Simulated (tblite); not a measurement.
# One shape, several levels: SnH2O2F2 (SMILES [OH][Sn]([OH])([F])[F])

Wanted: a comparison of 3 runs (GFN1-xTB, GFN2-xTB, IPEA1-xTB) of SnH2O2F2. Input form: an ASE script.

The calculation is run with tblite 0.8.0.

24 further runs of the same task are left out: 24 set aside as unsound or not needed.

## 1. Starting point

SnH2O2F2 has 7 atoms, charge 0, and is taken as a singlet. SMILES: `[OH][Sn]([OH])([F])[F]`. The Sn2–O3 distance was set to 2.796 Å, away from the relaxed value.

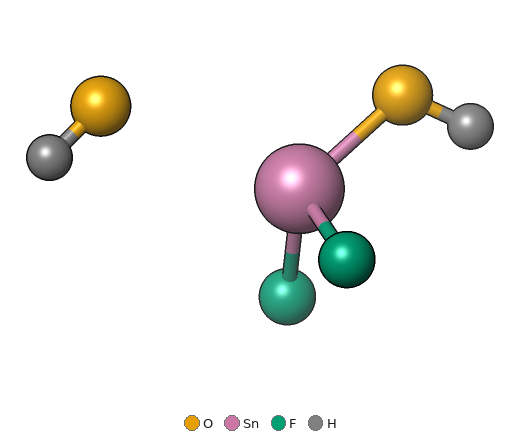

Viewed from a chosen angle; oxygen amber, tin pink, fluorine teal, hydrogen grey.

## 2. Energy and forces at GFN1-xTB (run 1)

start.xyz reads:

```xyz
7

O     -2.141964     0.882939     0.696284
Sn    -0.869064     0.098229    -0.416346
O      1.691770    -0.258740     0.646970
F     -1.516844    -1.576651    -1.015536
F     -0.743614     1.116909    -2.007396
H     -2.999204     1.019849     0.277984
H      2.310890    -0.687580     0.045860
```

job.py reads:

```python
# GFN1-xTB energy and gradient with ASE
import json
import numpy as np
from ase.io import read
from tblite.ase import TBLite
from ase.units import Debye

mol = read("start.xyz")
start = mol.get_positions()

mol.calc = TBLite(method="GFN1-xTB", accuracy=0.1, verbosity=0)
print(f"Potential energy: {mol.get_potential_energy():.6f} eV")
print(f"Dipole: {np.linalg.norm(mol.get_dipole_moment()) / Debye:.4f} D")
for a, q in zip(mol, mol.get_charges()):
    print(f"{a.symbol}{a.index + 1} {q:+.4f}")
print("Forces (eV/angstrom):")
for a, F in zip(mol, mol.get_forces()):
    print(f"{a.symbol:<2} {F[0]:11.6f} {F[1]:11.6f} {F[2]:11.6f}")
json.dump(dict(energy=mol.get_potential_energy(), forces=mol.get_forces().tolist(), dipole=mol.get_dipole_moment().tolist(), charges=mol.get_charges().tolist(),
               symbols=mol.get_chemical_symbols(), start=start.tolist(), final=mol.positions.tolist()), open("results.json", "w"))
```

Launch:

```console
python job.py
```

The log of the run:

```text
Potential energy: -629.952625 eV
Dipole: 2.5509 D
O1 -0.4984
Sn2 +0.8421
O3 -0.5577
F4 -0.2494
F5 -0.2506
H6 +0.3755
H7 +0.3385
Forces (eV/angstrom):
O    -1.480642    0.751259    0.835813
Sn    3.700445   -0.934952    0.394169
O    -2.184255    0.418035   -0.623702
F    -0.191728   -0.434833   -0.162250
F     0.011670    0.267099   -0.420241
H     0.412167   -0.060907    0.193370
H    -0.267657   -0.005701   -0.217159
```

It took 1.7 s on 1 thread of Intel Xeon at 2.50GHz (Skylake/Cascade Lake), shared host.

## 3. Energy and forces at GFN2-xTB (run 2)

start.xyz is that of step 2.

script.py reads:

```python
import json
import numpy as np
from ase.io import read
from tblite.ase import TBLite
from ase.units import Hartree
from ase.units import Debye

atoms = read("start.xyz")
start = atoms.get_positions()

atoms.calc = TBLite(method="GFN2-xTB", accuracy=0.1, spin_polarization=1.0)
print(f"E: {atoms.get_potential_energy() / Hartree:.6f} Eh")
print(f"Dipole: {np.linalg.norm(atoms.get_dipole_moment()) / Debye:.4f} D")
for a, q in zip(atoms, atoms.get_charges()):
    print(f"{a.symbol}{a.index + 1} {q:+.4f}")
print("Forces (eV/angstrom):")
for a, F in zip(atoms, atoms.get_forces()):
    print(f"{a.symbol:<2} {F[0]:11.6f} {F[1]:11.6f} {F[2]:11.6f}")
json.dump(dict(energy=atoms.get_potential_energy(), forces=atoms.get_forces().tolist(), dipole=atoms.get_dipole_moment().tolist(), charges=atoms.get_charges().tolist(),
               symbols=atoms.get_chemical_symbols(), start=start.tolist(), final=atoms.positions.tolist()), open("results.json", "w"))
```

Launch:

```console
python script.py
```

The log of the run:

```text
------------------------------------------------------------
  cycle        total energy    energy error   density error
------------------------------------------------------------
      1     -20.01944446913  -2.0059968E+01   2.4905264E-01
      2     -18.39580644960   1.6236380E+00   5.5571896E-01
      3     -20.65533496912  -2.2595285E+00   9.1071925E-02
      4     -20.62912919679   2.6205772E-02   1.0060725E-01
      5     -20.66207766505  -3.2948468E-02   4.4915683E-02
      6     -20.67745475757  -1.5377093E-02   2.0471158E-02
      7     -20.67723393672   2.2082085E-04   2.3513301E-02
      8     -20.67773071268  -4.9677597E-04   1.5992547E-02
      9     -20.67928956844  -1.5588558E-03   6.0597055E-03
     10     -20.67934230464  -5.2736200E-05   5.7650198E-03
     11     -20.67937084559  -2.8540954E-05   2.6944049E-03
     12     -20.67938122035  -1.0374754E-05   1.8108543E-03
     13     -20.67939121414  -9.9937880E-06   2.1179509E-04
     14     -20.67939127750  -6.3366294E-08   9.0986359E-05
     15     -20.67939129637  -1.8871212E-08   5.6396897E-05
     16     -20.67939129925  -2.8737475E-09   4.6205860E-05
     17     -20.67939130495  -5.7027947E-09   2.9010699E-06
     18     -20.67939130498  -2.9217517E-11   4.0349212E-07
------------------------------------------------------------

 total:                                   0.015 sec
E: -20.679391 Eh
Dipole: 2.0678 D
O1 -0.3810
Sn2 +0.6246
O3 -0.4673
F4 -0.2189
F5 -0.2204
H6 +0.3633
H7 +0.2997
Forces (eV/angstrom):
O    -0.793899    0.471307    0.683778
Sn    3.612618   -0.520459    1.442707
O    -1.802424    0.229506   -0.803742
F    -0.478974   -0.861526   -0.360667
F    -0.071238    0.557698   -0.880940
H    -0.143449    0.025815   -0.078205
H    -0.322633    0.097659   -0.002931
```

It took 1.4 s on 1 thread of Intel Xeon at 2.50GHz (Skylake/Cascade Lake), shared host.

## 4. Energy and gradient at IPEA1-xTB (run 3)

input.xyz reads:

```xyz
7

O     -2.141964     0.882939     0.696284
Sn    -0.869064     0.098229    -0.416346
O      1.691770    -0.258740     0.646970
F     -1.516844    -1.576651    -1.015536
F     -0.743614     1.116909    -2.007396
H     -2.999204     1.019849     0.277984
H      2.310890    -0.687580     0.045860
```

job.py reads:

```python
# IPEA1-xTB energy and gradient with ASE
import json
import numpy as np
from ase.io import read
from tblite.ase import TBLite
from ase.units import kcal, mol as mol_
from ase.units import Debye

molecule = read("input.xyz")
start = molecule.get_positions()

molecule.calc = TBLite(
    method="IPEA1-xTB",
    charge=0,
    accuracy=0.1,
    spin_polarization=1.0,
    verbosity=0,
)
print(f"Potential energy: {molecule.get_potential_energy() / (kcal / mol_):.6f} kcal/mol")
print(f"Dipole: {np.linalg.norm(molecule.get_dipole_moment()) / Debye:.4f} D")
print("Charges:", np.round(molecule.get_charges(), 4))
print("Forces (eV/angstrom):")
for a, F in zip(molecule, molecule.get_forces()):
    print(f"{a.symbol:<2} {F[0]:11.6f} {F[1]:11.6f} {F[2]:11.6f}")
json.dump(dict(energy=molecule.get_potential_energy(), forces=molecule.get_forces().tolist(), dipole=molecule.get_dipole_moment().tolist(), charges=molecule.get_charges().tolist(),
               symbols=molecule.get_chemical_symbols(), start=start.tolist(), final=molecule.positions.tolist()), open("results.json", "w"))
```

Launch:

```console
python job.py
```

The log of the run:

```text
Potential energy: -14840.697170 kcal/mol
Dipole: 2.3756 D
Charges: [-0.2469  0.4643 -0.3213 -0.1911 -0.192   0.2613  0.2257]
Forces (eV/angstrom):
O    -0.471435    0.384339    0.761139
Sn    4.166368   -0.411803    2.138204
O    -3.035800    0.556794   -0.925998
F    -0.421487   -0.809318   -0.439471
F    -0.058320    0.446991   -0.908236
H     0.345049   -0.207988   -0.329361
H    -0.524376    0.040985   -0.296277
```

Wall time 1.3 s (1 thread of Intel Xeon at 2.50GHz (Skylake/Cascade Lake), shared host).

## 5. The series

```tsv
run	level	spin polarization	energy (Eh)	dipole moment (D)	largest force (eV/Å)	wall time
1	GFN1-xTB	–	-23.150332	2.55	3.837	1.7 s
2	GFN2-xTB	1	-20.679391	2.07	3.925	1.4 s
3	IPEA1-xTB	1	-23.650156	2.38	4.701	1.3 s
```

## 6. Outcome

| quantity | value |
| --- | --- |
| run 3: total energy | -23.65016 Eh |
| run 3: dipole moment | 2.38 D |
| run 3: largest force on an atom | 4.701 eV/Å |

The dipole moment (its size) runs from 2.07 D (GFN2-xTB) to 2.55 D (GFN1-xTB). Force-field and semi-empirical energies have zeros of their own, so their totals don't compare. All runs together took 4.4 s, the longest 1.7 s.
